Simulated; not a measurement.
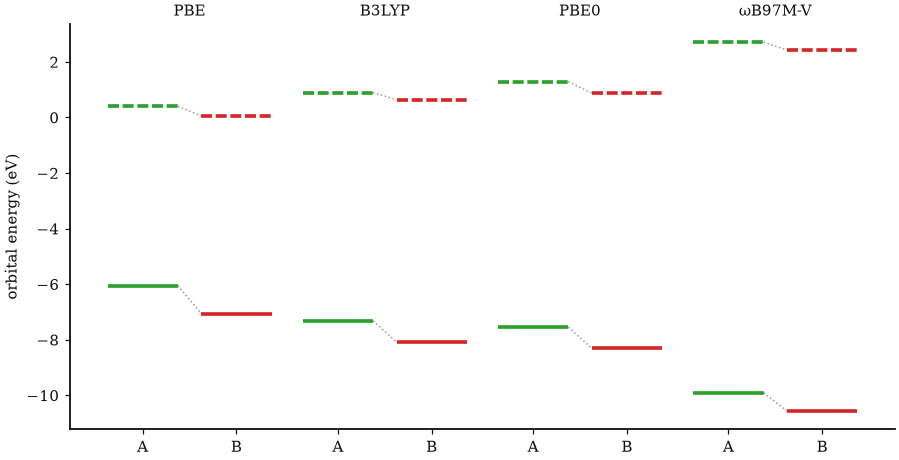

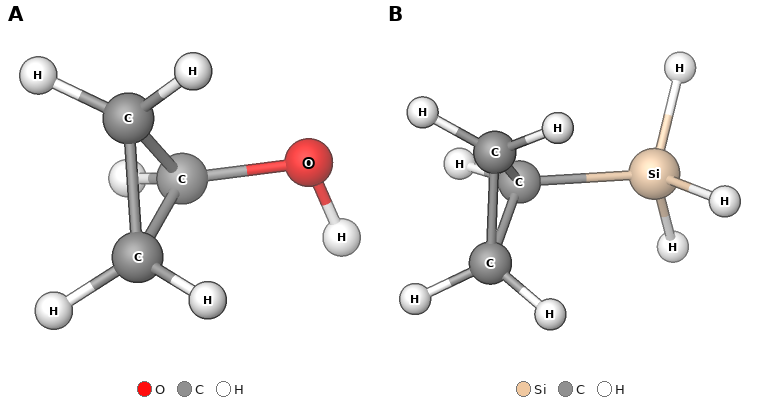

One change: A, C₃H₆O (SMILES OC1CC1), becomes B, C₃H₈Si (SMILES [SiH3]C1CC1). OH on C is replaced by SiH₃. HOMO (solid) and LUMO (dashed) computed in def2-TZVPP at PBE0-D4/def2-TZVP geometries, both minima by their frequencies, gas phase. Empty levels above zero depend strongly on the basis.

**What does the change do to HOMO and LUMO?**

PBE: the HOMO falls by 1.00 eV, the LUMO falls by 0.35 eV, and the separation goes from 6.46 to 7.11 eV. B3LYP: the HOMO falls by 0.76 eV, the LUMO falls by 0.26 eV, and the separation goes from 8.22 to 8.72 eV. PBE0: the HOMO falls by 0.76 eV, the LUMO falls by 0.42 eV, and the separation goes from 8.84 to 9.18 eV. ωB97M-V: the HOMO falls by 0.65 eV, the LUMO falls by 0.29 eV, and the separation goes from 12.62 to 12.99 eV.

**Do the functionals agree on the effect?**

They agree on the direction for both levels; the HOMO shift lies between −1.00 and −0.65 eV and the LUMO shift between −0.42 and −0.26 eV, while the separations themselves differ by up to 6.2 eV between functionals.
